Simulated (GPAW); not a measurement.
# How all numerical settings together moves the magnetism of linear Eu chain, spacing 3.709 A

Wanted: the cheapest choice of all numerical settings together that holds the magnetic results of linear Eu chain, spacing 3.709 A.

Program: GPAW 26.7.0. Level of theory: PBE with U = 4.8 eV on Eu f; plane waves with GPAW's PAW setups, scalar-relativistic. Results are calculated unless marked as measured.

### Step 1. The starting structure

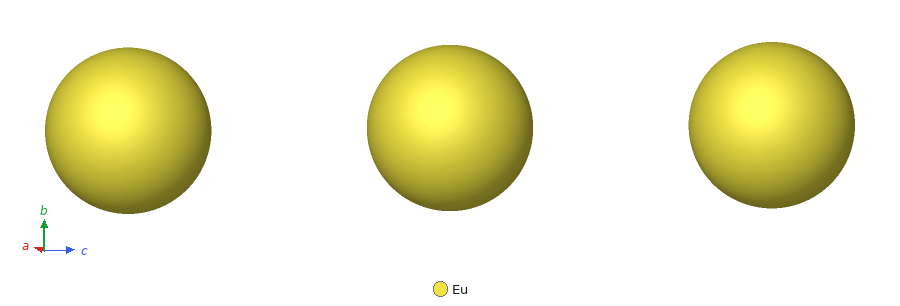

The cell as given, from the side, with the c axis across the page (europium yellow). 1×1×2 cells are drawn. Some periodic images of atoms are drawn too.

The cell holds 1 atom: 1 Eu. Its edges and angles: a = 12.000 Å, b = 12.000 Å, c = 3.709 Å, α = 90.0°, β = 90.0°, γ = 90.0°. model lattice. Vacuum lies along a and b. The structure's axis is c.

### Step 2. Rung 1 (280 eV, mesh 1×1×4), start ferro +

Several settings change at once from rung to rung, from a quick look to a careful run; the headings and inputs name them.

order1.py reads:

```python
import json
import numpy as np
from ase import Atoms
from ase.parallel import paropen, parprint
from gpaw import GPAW

atoms = Atoms(['Eu'],
    cell=[[12.0, 0.0, 0.0],
         [0.0, 12.0, 0.0],
         [0.0, 0.0, 3.709]],
    scaled_positions=[[0.5, 0.5, 0.0]],
    pbc=True,
    magmoms=[7.0])
atoms.calc = GPAW(mode={'name': 'pw', 'ecut': 280},
    xc='PBE',
    kpts={'size': (1, 1, 4), 'gamma': True},
    occupations={'name': 'fermi-dirac', 'width': 0.2},
    convergence={'density': 1e-05, 'energy': 1e-05},
    maxiter=200,
    setups={'Eu': ':f,4.8'},
    symmetry={'tolerance': 1e-4},
    txt='order1.txt')
e = atoms.get_potential_energy(force_consistent=True)
res = {'free_energy': e, 'energy_sigma0': atoms.get_potential_energy(), 'fermi_energy': atoms.calc.get_fermi_level()}
res['moments'] = atoms.get_magnetic_moments().tolist()
res['total'] = atoms.get_magnetic_moment()
parprint('site moments (muB):', np.round(res['moments'], 3))
parprint(f"total moment: {res['total']:.3f} muB")
parprint(f'free energy: {e:.6f} eV')
atoms.calc.write('order1.gpw')
with paropen('results.json', 'w') as f:
    json.dump(res, f)
```

The run is started by

```
$ OMP_NUM_THREADS=1 python3 order1.py > order1.log
```

Numbers of over 12 decimals in the logs are rounded to 6 here.

Output:

```text
site moments (muB): [6.863]
total moment: 7.487 muB
free energy: -8.104302 eV

--- order1.txt ---
Input parameters:
  mode=PW(ecut=280),
  convergence={'density': 1e-05, 'energy': 1e-05},
  kpts=MonkhorstPack(size=(1, 1, 4), gamma=True),
  maxiter=200,
  occupations=Occupations(name='fermi-dirac', width=0.2),
  setups={'Eu': ':f,4.8'},
  symmetry=Symmetry(tolerance=0.0001),
  xc=XC(name='PBE')

Diagonalizing LCAO Hamiltonian
Converting LCAO to pw mode
        .----------------------------.
       /|                            |
      / |                            |
     /  |                            |
    /   |                            |
   /    .----------------------------.
  /    /                            /
 *    /                            /
 |   /                            /
 |  /              Eu            /
 | /                            /
 |/                            /
 *----------------------------*

Atoms  # Å, Bohr magnetons
|   | symbol |        x |        y |        z |    initial magnetic moments |
|---|--------|----------|----------|----------|-----------------------------|
| 0 |     Eu | 6.000000 | 6.000000 | 0.000000 | ( 0.0000,  0.0000,  7.0000) |

Unit cell  # Å
| periodic |         x |         y |        z |   lengths |    angles |
|----------|-----------|-----------|----------|-----------|-----------|
|      yes | 12.000000 |  0.000000 | 0.000000 | 12.000000 | 90.000000 |
|      yes |  0.000000 | 12.000000 | 0.000000 | 12.000000 | 90.000000 |
|      yes |  0.000000 |  0.000000 | 3.709000 |  3.709000 | 90.000000 |

Number of symmetries: 16

BZ-sampling:
  Number of BZ points: 4
  Number of IBZ points: 3

  Monkhorst-Pack size: [1, 1, 4]
  Monkhorst-Pack shift: [0.0, 0.0, 0.125]

Plane wave coefficients: 5738
Cutoff: 280.0 eV

Spin-components: 2 (collinear spins)
Bands:           19
Projectors:      8
Spin-degeneracy: 1
Datatype:        complex128

Parallelization:
  kpt:    1
  domain: 1
  band:   1

Density:
  Valence electrons: 17.0
  Components: 2
  Grid points: [48 48 15]
  Charge: 0.0  # |e|

Potential:
  Grid points: [48 48 15]

[... setups left out ...]
Reference energy: -295080.811612  # eV

eigensolver:
  PPCG
  Converge bands: occupied
  niter=2

density mixing:
  MSR1-Mixer
  Pratt-step length: 0.05
  Maximum mixing coefficient: 0.75
  Old densities: 10
  SVD Regularization: 0.005
  Good broyden scale: 1.0
  Trust region scale: 1.0
  Backstep threshold: 4.0
  History deletion threshold: 6.0
  Fourier metric: weight=20.0, sigma=0.015

occupation numbers:
  Fermi-Dirac:
    width: 0.2000  # eV

poisson solver:
  ecut: 2240.0  # eV

xc functional:
  name: PBE with 2 nearest neighbor stencil

convergence criteria:
- Maximum integral of absolute [dens]ity change: 1e-05 electrons / valence electron
- Maximum [total energy] change in last 3 cyles: 1e-05 eV / valence electron
- Maximum integral of absolute [eigenst]ate change: 4e-08 eV^2 / valence electron
maximum number of iterations: 200

SCF iterations
|iter     |      energy | eigst |  dens |  magmom |
|---------|-------------|-------|-------|---------|
|iter:   1|       0s |   -7.978553 | -0.96 |       |  +7.0164|
|iter:   2|       0s |   -7.985778 | -2.56 | -1.15 |  +7.0352|
|iter:   3|       1s |   -7.996521 | -1.33 | -1.17 |  +7.3110|
|iter:   4|       2s |   -7.980323 | -1.87 | -1.52 |  +7.4056|
|iter:   5|       3s |   -7.979186 | -3.17 | -1.89 |  +7.4387|
|iter:   6|       4s |   -7.980574 | -3.77 | -2.25 |  +7.4619|
|iter:   7|       4s |   -7.981722 | -4.05 | -2.51 |  +7.4804|
|iter:   8|       5s |   -7.982038 | -4.92 | -2.96 |  +7.4846|
|iter:   9|       6s |   -7.982295 | -5.04 | -3.28 |  +7.4866|
|iter:  10|       7s |   -7.982360 | -6.17 | -3.75 |  +7.4871|
|iter:  11|       7s |   -7.982383c| -6.80 | -4.23 |  +7.4872|
|iter:  12|       8s |   -7.982384c| -7.61c| -4.79 |  +7.4873|
|iter:  13|       8s |   -7.982384c| -8.45c| -5.47c|  +7.4873|

Converged in 13 steps
Energy contributions relative to reference atoms: (reference = -295080.811612)

Energy contributions:
  Kinetic:          50.406083
  Coulomb:         -43.414212
  Zero:             -0.265677
  External:          0.000000
  Xc:              -14.586659
  Entropy:          -0.243836
  Spinorbit:         0.000000
  ----------------------------
  Free energy:      -8.104302
  Extrapolated:     -7.982384

dipole moment: (-0.000000, -0.000000, -20.338551)  # |e|*Ang

Total magnetic moment: (0.000000, 0.000000, 7.487264)

Local magnetic moments
|        x |        y |        z |
|----------|----------|----------|
| 0.000000 | 0.000000 | 6.862549 |  # Eu   0

Fermi level: -1.690
Eigenvalues  # (at kpt = [0.000, 0.000, 0.000])
| band index |      eig [eV] | occ [0-1] |      eig [eV] | occ [0-1] |
|------------|---------------|-----------|---------------|-----------|
|          0 |       -43.747 |     1.000 |       -40.525 |     1.000 |
|          1 |       -22.762 |     1.000 |       -20.384 |     1.000 |
|          2 |       -22.762 |     1.000 |       -20.384 |     1.000 |
|          3 |       -22.415 |     1.000 |       -19.914 |     1.000 |
|          4 |        -4.217 |     1.000 |        -3.395 |     1.000 |
|          5 |        -4.217 |     1.000 |        -0.753 |     0.009 |
|          6 |        -4.198 |     1.000 |        -0.740 |     0.009 |
|          7 |        -4.198 |     1.000 |        -0.740 |     0.009 |
|          8 |        -4.161 |     1.000 |        -0.378 |     0.001 |
|          9 |        -4.161 |     1.000 |        -0.321 |     0.001 |
|         10 |        -4.085 |     1.000 |         0.592 |     0.000 |
|         11 |        -4.083 |     1.000 |         1.258 |     0.000 |
|         12 |        -1.438 |     0.221 |         1.612 |     0.000 |
|         13 |        -1.027 |     0.035 |         1.612 |     0.000 |
|         14 |        -1.027 |     0.035 |         2.026 |     0.000 |
|         15 |        -0.904 |     0.019 |         2.213 |     0.000 |
|        ... |               |           |               |           |
|         18 |         1.398 |     0.000 |         2.949 |     0.000 |

No gap
No difference between direct/indirect transitions
```

It took 13 s on 1 MPI rank of Intel Xeon 6975P-C (Granite Rapids), shared host; peak memory 0.24 GiB.

Spin moment in the augmentation sphere by atom:

```
atom  spin moment in the augmentation sphere (μB)
 Eu1                                         6.86
```

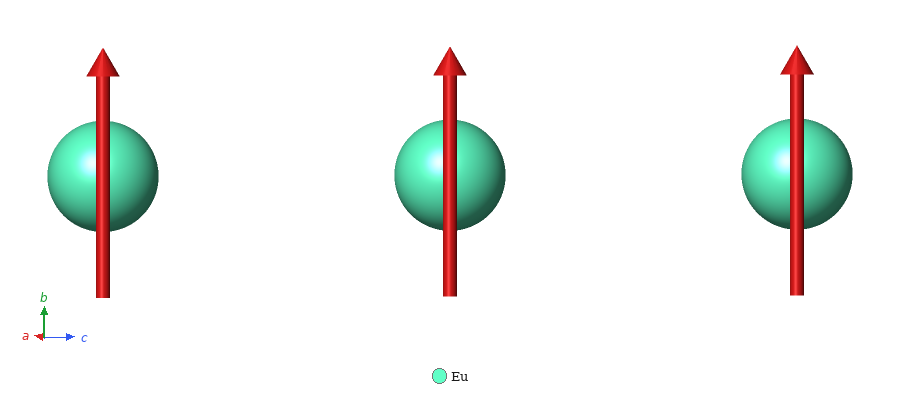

Spin moment in the augmentation sphere as arrows, the longest 6.86 μB. Up and down stand for the sign. Arrows give size and sign along the axis of quantisation, drawn up and down the page. 1×1×2 cells are drawn. Some periodic images of atoms are drawn too.

This step gave:

```
magnetization : 7.487 μB
final state   : ferromagnetic
```

After 13 cycles the largest moment stands at 6.86 μB.

### Step 3. Rung 1 (280 eV, mesh 1×1×2), start antiferro q=(0,0,1/2) +-

The second start gives the energy difference between the two end states, the quantity that is followed up the ladder. Its q is in fractions of the reciprocal vectors of the first run's cell.

order2.py is the script of step 2 with these lines changed:

```diff
@@ -6,12 +6,13 @@
 
-atoms = Atoms(['Eu'],
+atoms = Atoms(['Eu', 'Eu'],
     cell=[[12.0, 0.0, 0.0],
          [0.0, 12.0, 0.0],
-         [0.0, 0.0, 3.709]],
-    scaled_positions=[[0.5, 0.5, 0.0]],
+         [0.0, 0.0, 7.418]],
+    scaled_positions=[[0.5, 0.5, 0.0],
+         [0.5, 0.5, 0.5]],
     pbc=True,
-    magmoms=[7.0])
+    magmoms=[7.0, -7.0])
 atoms.calc = GPAW(mode={'name': 'pw', 'ecut': 280},
     xc='PBE',
-    kpts={'size': (1, 1, 4), 'gamma': True},
+    kpts={'size': (1, 1, 2), 'gamma': True},
     occupations={'name': 'fermi-dirac', 'width': 0.2},
@@ -21,3 +22,3 @@
     symmetry={'tolerance': 1e-4},
-    txt='order1.txt')
+    txt='order2.txt')
 e = atoms.get_potential_energy(force_consistent=True)
@@ -29,3 +30,3 @@
 parprint(f'free energy: {e:.6f} eV')
-atoms.calc.write('order1.gpw')
+atoms.calc.write('order2.gpw')
 with paropen('results.json', 'w') as f:
```

The run is started by

```
$ OMP_NUM_THREADS=1 python3 order2.py > order2.log
```

Output:

```text
site moments (muB): [ 6.807 -6.807]
total moment: 0.000 muB
free energy: -16.110911 eV

--- order2.txt ---
Input parameters:
  mode=PW(ecut=280),
  convergence={'density': 1e-05, 'energy': 1e-05},
  kpts=MonkhorstPack(size=(1, 1, 2), gamma=True),
  maxiter=200,
  occupations=Occupations(name='fermi-dirac', width=0.2),
  setups={'Eu': ':f,4.8'},
  symmetry=Symmetry(tolerance=0.0001),
  xc=XC(name='PBE')

Diagonalizing LCAO Hamiltonian
Converting LCAO to pw mode
        .----------------------------.
       /|                            |
      / |                            |
     /  |                            |
    /   |                            |
   /    |                            |
  /     |                            |
 *      |                            |
 |      |          Eu                |
 |      .----------------------------.
 |     /                            /
 |    /                            /
 |   /                            /
 |  /              Eu            /
 | /                            /
 |/                            /
 *----------------------------*

Atoms  # Å, Bohr magnetons
|   | symbol |        x |        y |        z |    initial magnetic moments |
|---|--------|----------|----------|----------|-----------------------------|
| 0 |     Eu | 6.000000 | 6.000000 | 0.000000 | ( 0.0000,  0.0000,  7.0000) |
| 1 |     Eu | 6.000000 | 6.000000 | 3.709000 | ( 0.0000,  0.0000, -7.0000) |

Number of symmetries: 16

BZ-sampling:
  Number of BZ points: 2
  Number of IBZ points: 2

  Monkhorst-Pack size: [1, 1, 2]
  Monkhorst-Pack shift: [0.0, 0.0, 0.25]

Plane wave coefficients: 11409
[...]
|iter:  16|      21s |  -15.810777c| -6.33 | -5.87c|  +0.0000|
|iter:  17|      22s |  -15.810778c| -6.64 | -5.91c|  -0.0000|
|iter:  18|      23s |  -15.810780c| -6.84 | -5.66c|  -0.0000|
|iter:  19|      25s |  -15.810782c| -7.83c| -6.01c|  +0.0000|

Converged in 19 steps
Energy contributions relative to reference atoms: (reference = -590161.623223)

Energy contributions:
  Kinetic:         102.959084
  Coulomb:         -88.828808
  Zero:             -0.559898
  External:          0.000000
  Xc:              -29.081031
  Entropy:          -0.600258
  Spinorbit:         0.000000
  ----------------------------
  Free energy:     -16.110911
  Extrapolated:    -15.810782

dipole moment: (-0.000001, -0.000001, -40.668479)  # |e|*Ang

Total magnetic moment: (0.000000, 0.000000, 0.000000)

Local magnetic moments
|        x |        y |         z |
|----------|----------|-----------|
| 0.000000 | 0.000000 |  6.807250 |  # Eu   0
| 0.000000 | 0.000000 | -6.807250 |  # Eu   1

Fermi level: -1.606
Eigenvalues  # (at kpt = [0.000, 0.000, 0.000])
| band index |      eig [eV] | occ [0-1] |      eig [eV] | occ [0-1] |
|------------|---------------|-----------|---------------|-----------|
|          0 |       -43.752 |     1.000 |       -43.752 |     1.000 |
|        ... |               |           |               |           |
|          8 |        -4.228 |     1.000 |        -4.228 |     1.000 |
|          9 |        -4.228 |     1.000 |        -4.228 |     1.000 |
|         10 |        -4.187 |     1.000 |        -4.187 |     1.000 |
|         11 |        -4.187 |     1.000 |        -4.187 |     1.000 |
[...]
|         21 |        -0.735 |     0.013 |        -0.735 |     0.013 |
|         22 |        -0.707 |     0.011 |        -0.707 |     0.011 |
|         23 |        -0.680 |     0.010 |        -0.680 |     0.010 |
|         24 |        -0.257 |     0.001 |        -0.257 |     0.001 |

No gap
No difference between direct/indirect transitions
```

It took 30 s on 1 MPI rank; peak memory 0.35 GiB.

Spin moment in the augmentation sphere by atom:

| atom | spin moment in the augmentation sphere (μB) |
| --- | --- |
| Eu1 | 6.81 |
| Eu2 | -6.81 |

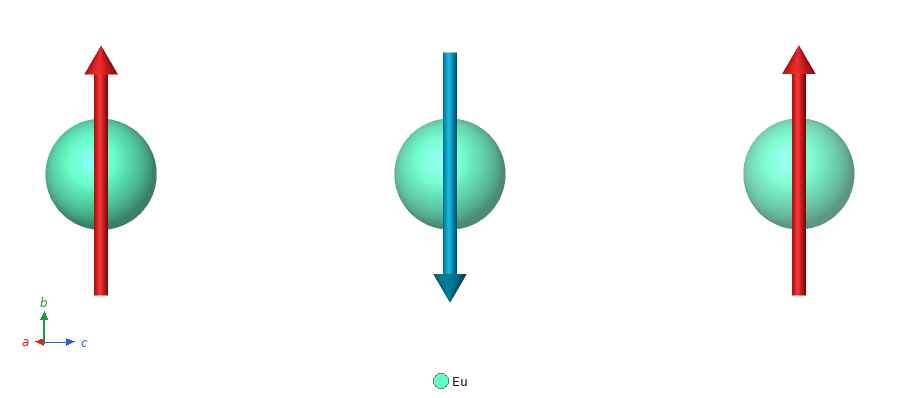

Spin moment in the augmentation sphere as arrows, the longest 6.81 μB. Up and down stand for the sign. Arrows give size and sign along the axis of quantisation, drawn up and down the page. The two directions have two colours. Some periodic images of atoms are drawn too.

This step gave:

```yaml
magnetization: 0 μB
final_state: antiferromagnetic
```

This start lies +48.8 meV a seeded atom from the first; its largest moment is 6.81 μB.

### Step 4. Rung 2 (380 eV, mesh 1×1×4), start ferro +

order1.py is the script of step 2 with these lines changed:

```diff
@@ -13,6 +13,6 @@
     magmoms=[7.0])
-atoms.calc = GPAW(mode={'name': 'pw', 'ecut': 280},
+atoms.calc = GPAW(mode={'name': 'pw', 'ecut': 380},
     xc='PBE',
     kpts={'size': (1, 1, 4), 'gamma': True},
-    occupations={'name': 'fermi-dirac', 'width': 0.2},
+    occupations={'name': 'fermi-dirac', 'width': 0.15},
     convergence={'density': 1e-05, 'energy': 1e-05},
```

The run is started by

```
$ OMP_NUM_THREADS=1 python3 order1.py > order1.log
```

Output:

```text
site moments (muB): [6.89]
total moment: 7.493 muB
free energy: -8.250668 eV

--- order1.txt ---
Input parameters:
  mode=PW(ecut=380),
  convergence={'density': 1e-05, 'energy': 1e-05},
  kpts=MonkhorstPack(size=(1, 1, 4), gamma=True),
  maxiter=200,
  occupations=Occupations(name='fermi-dirac', width=0.15),
  setups={'Eu': ':f,4.8'},
  symmetry=Symmetry(tolerance=0.0001),
  xc=XC(name='PBE')

[...]
|          4 |        -4.277 |     1.000 |        -3.350 |     1.000 |
[...]
|         13 |        -0.997 |     0.018 |         1.611 |     0.000 |
|         14 |        -0.997 |     0.018 |         2.023 |     0.000 |
|         15 |        -0.852 |     0.007 |         2.224 |     0.000 |
|        ... |               |           |               |           |
|         18 |         1.452 |     0.000 |         2.954 |     0.000 |

No gap
No difference between direct/indirect transitions


[key lines of the parts left out:]
Free energy:      -8.250668
Converged in 13 steps
dipole moment: (-0.000000, -0.000000, -20.342369)  # |e|*Ang
Fermi level: -1.593
```

The job ended after 18 s (1 MPI rank; peak memory 0.29 GiB).

Numbers from this step:

```yaml
magnetization: 7.493 μB
final_state: ferromagnetic
largest_moment: 6.890 μB
```

The largest moment moves by +0.03 μB from rung 1, at 1.5 times its CPU time.

### Step 5. Rung 2 (380 eV, mesh 1×1×2), start antiferro q=(0,0,1/2) +-

order2.py is the script of step 3 with these lines changed:

```diff
@@ -14,6 +14,6 @@
     magmoms=[7.0, -7.0])
-atoms.calc = GPAW(mode={'name': 'pw', 'ecut': 280},
+atoms.calc = GPAW(mode={'name': 'pw', 'ecut': 380},
     xc='PBE',
     kpts={'size': (1, 1, 2), 'gamma': True},
-    occupations={'name': 'fermi-dirac', 'width': 0.2},
+    occupations={'name': 'fermi-dirac', 'width': 0.15},
     convergence={'density': 1e-05, 'energy': 1e-05},
```

The run is started by

```
$ OMP_NUM_THREADS=1 python3 order2.py > order2.log
```

Output:

```text
site moments (muB): [ 6.828 -6.828]
total moment: -0.000 muB
free energy: -16.369886 eV

--- order2.txt ---
Input parameters:
  mode=PW(ecut=380),
  convergence={'density': 1e-05, 'energy': 1e-05},
  kpts=MonkhorstPack(size=(1, 1, 2), gamma=True),
  maxiter=200,
  occupations=Occupations(name='fermi-dirac', width=0.15),
  setups={'Eu': ':f,4.8'},
  symmetry=Symmetry(tolerance=0.0001),
  xc=XC(name='PBE')

[...]
|         10 |        -4.246 |     1.000 |        -4.246 |     1.000 |
|         11 |        -4.246 |     1.000 |        -4.246 |     1.000 |
[...]
|         21 |        -0.687 |     0.005 |        -0.687 |     0.005 |
|         22 |        -0.657 |     0.004 |        -0.657 |     0.004 |
|         23 |        -0.639 |     0.004 |        -0.639 |     0.004 |
|         24 |        -0.226 |     0.000 |        -0.226 |     0.000 |

No gap
No difference between direct/indirect transitions


[key lines of the parts left out:]
Free energy:     -16.369886
Converged in 23 steps
dipole moment: (-0.000001, -0.000001, -40.675368)  # |e|*Ang
Fermi level: -1.472
```

Wall time 56 s (1 MPI rank); peak memory 0.46 GiB.

Read from the output:

```yaml
magnetization: 0 μB
final_state: antiferromagnetic
largest_moment: 6.828 μB
```

This start lies +65.7 meV a seeded atom from the first, a change of +16.9 meV since rung 1; its largest moment is 6.83 μB.

### Step 6. Rung 3 (500 eV, mesh 1×1×6), start ferro +

order1.py is the script of step 4 with these lines changed:

```diff
@@ -13,6 +13,6 @@
     magmoms=[7.0])
-atoms.calc = GPAW(mode={'name': 'pw', 'ecut': 380},
+atoms.calc = GPAW(mode={'name': 'pw', 'ecut': 500},
     xc='PBE',
-    kpts={'size': (1, 1, 4), 'gamma': True},
-    occupations={'name': 'fermi-dirac', 'width': 0.15},
+    kpts={'size': (1, 1, 6), 'gamma': True},
+    occupations={'name': 'fermi-dirac', 'width': 0.1},
     convergence={'density': 1e-05, 'energy': 1e-05},
```

The run is started by

```
$ OMP_NUM_THREADS=1 python3 order1.py > order1.log
```

Output:

```text
site moments (muB): [6.913]
total moment: 7.674 muB
free energy: -8.317879 eV

--- order1.txt ---
Input parameters:
  mode=PW(ecut=500),
  convergence={'density': 1e-05, 'energy': 1e-05},
  kpts=MonkhorstPack(size=(1, 1, 6), gamma=True),
  maxiter=200,
  occupations=Occupations(name='fermi-dirac', width=0.1),
  setups={'Eu': ':f,4.8'},
  symmetry=Symmetry(tolerance=0.0001),
  xc=XC(name='PBE')

[...]
|          4 |        -4.287 |     1.000 |        -3.242 |     1.000 |
[...]
|         13 |        -1.015 |     0.004 |         1.645 |     0.000 |
|         14 |        -1.015 |     0.004 |         2.034 |     0.000 |
|         15 |        -0.839 |     0.001 |         2.268 |     0.000 |
|        ... |               |           |               |           |
|         18 |         1.476 |     0.000 |         3.015 |     0.000 |

No gap
No difference between direct/indirect transitions


[key lines of the parts left out:]
Free energy:      -8.317879
Converged in 15 steps
dipole moment: (-0.000000, -0.000000, -20.342798)  # |e|*Ang
Fermi level: -1.563
```

Run time: 34 s. Hardware: 1 MPI rank; peak memory 0.39 GiB.

Numbers from this step:

* magnetization: 7.674 μB
* final state: ferromagnetic
* largest moment: 6.913 μB

The largest moment moves by +0.02 μB from rung 2, at 1.9 times its CPU time.

[end of part 1 of 2]

[Logs and program files are shortened in this print: banners, set-up blocks, solver, clock and traceback lines can be left out without a mark of their own.]

[Logs are printed without paths, hosts, clocks, repeated set-up lines and the standing remarks that a program may print on its own settings, such as how far it seeks lower states.]

[Hosts, paths, dates, database ids (printed as entryN), source tags and the programs' standing remarks are cut or masked in the printed files.]

[Where a cell is said to come from a database of computed structures, the database is the Materials Project.]
